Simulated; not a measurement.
C$_{4}$H$_{7}$NO (SMILES COCCC#N)

```xyz
13

C    -0.0986   -2.0267    0.3515
O    -0.5301   -0.7603   -0.0700
C     0.5249    0.1364   -0.2445
C    -0.0568    1.4954   -0.5925
C    -0.8045    2.0809    0.5090
N    -1.3759    2.5511    1.3881
H    -0.9840   -2.6514    0.4636
H     0.4238   -1.9707    1.3156
H     0.5739   -2.4882   -0.3848
H     1.1349    0.2084    0.6677
H     1.1846   -0.1878   -1.0637
H     0.7482    2.1818   -0.8688
H    -0.7198    1.3965   -1.4562
```

Geometry: PBE0-D4/def2-TZVP.

The calculation used RKS PBE0-D4/def2-TZVPP.

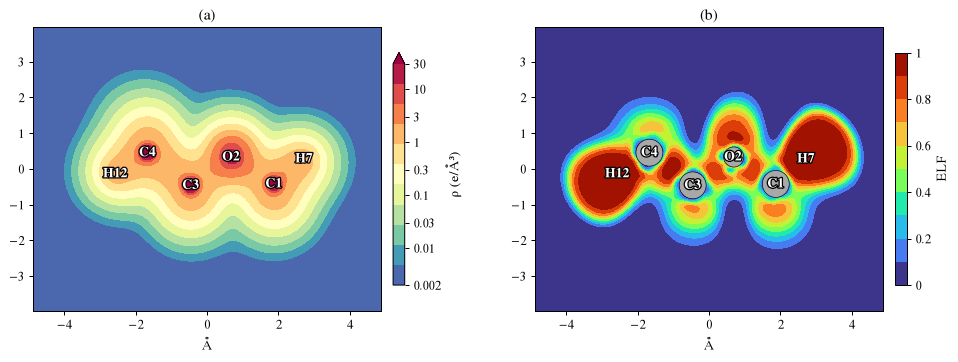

Figure 1. (a) electron density; (b) electron localisation function on the plane of atoms O2, C3 and C4. Grey discs cover the atomic cores in the ELF map.

Question: Describe what can be read from this map.

Answer:
- The section cuts through C, O and H sites.
- C–O (1.40 Å): the density is about 2.2 e/Å³ at the midpoint, with its minimum of 1.9 e/Å³ about 0.5 Å from C; the ELF peaks at about 0.90 between the atoms; a polar covalent bond.
- C–H (1.09 Å): ρ at the midpoint is about 2.1 e/Å³; the ELF climbs to about 1 towards the hydrogen, as it does in any bond to H; a covalent bond by its length.
- C–C (1.52 Å): ρ at the midpoint is about 1.7 e/Å³; the ELF peaks at about 0.95 between the atoms (a covalent bond).
- The ELF also peaks beside O2, away from the bonds: lone-pair regions.

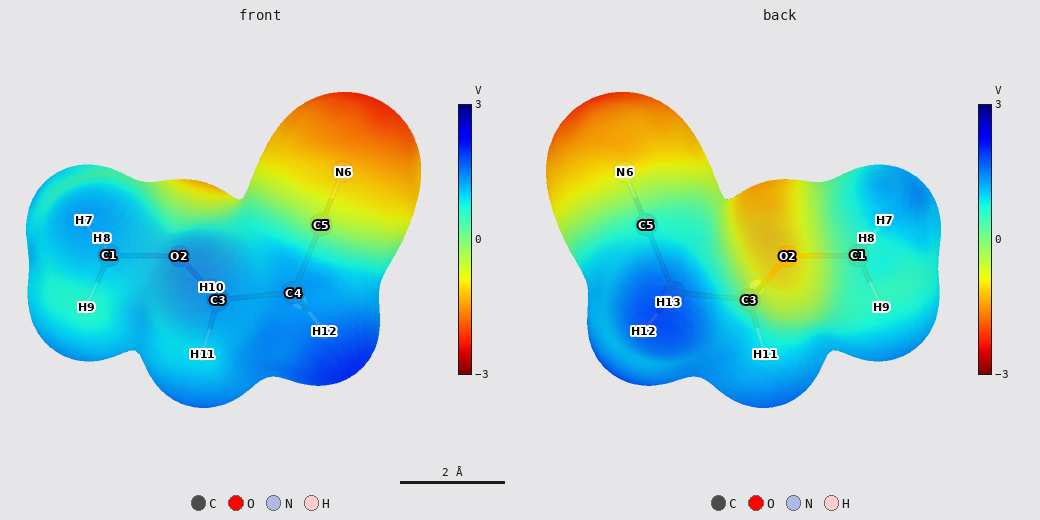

Figure 2. The electrostatic potential painted on the density surface at 0.004 e/bohr³, seen from the front and from behind; red is negative and blue positive.

Question: Where is the surface potential most negative and most positive?

Answer: The most negative region (about −2.2 V) lies over N6, the most positive (about +2.0 V) over H12. N6 is a likely acceptor of a hydrogen bond.

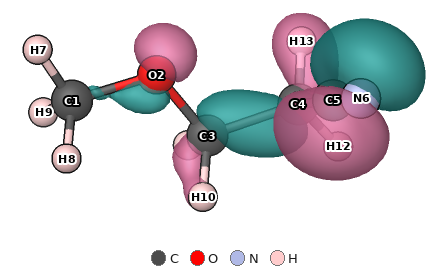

Figure 3. The HOMO−1 at ±0.15 Å⁻³ᐟ² (teal and pink are the two phases), seen from one side.

Question: What is the character of this orbital?

Answer: By Hirshfeld shares it lies mainly on N6 (about 40 %), C5 (about 30 %), C4 (about 10 %), O2 (about 5 %) and C3 (about 5 %); π-bonding across N6–C5. Its energy is −9.27 eV.

Run time: the PBE0-D4/def2-TZVPP single point behind this (13 atoms in its input) needed 1.6 s (wall time) on 4 threads of Intel Xeon 6975P-C. Launch command: `dft run in.yaml --threads 4 --pin off --events-out ev --progress --plain --max-ram 10444MiB`. The host was shared, so the time is rough. The program was a development build.
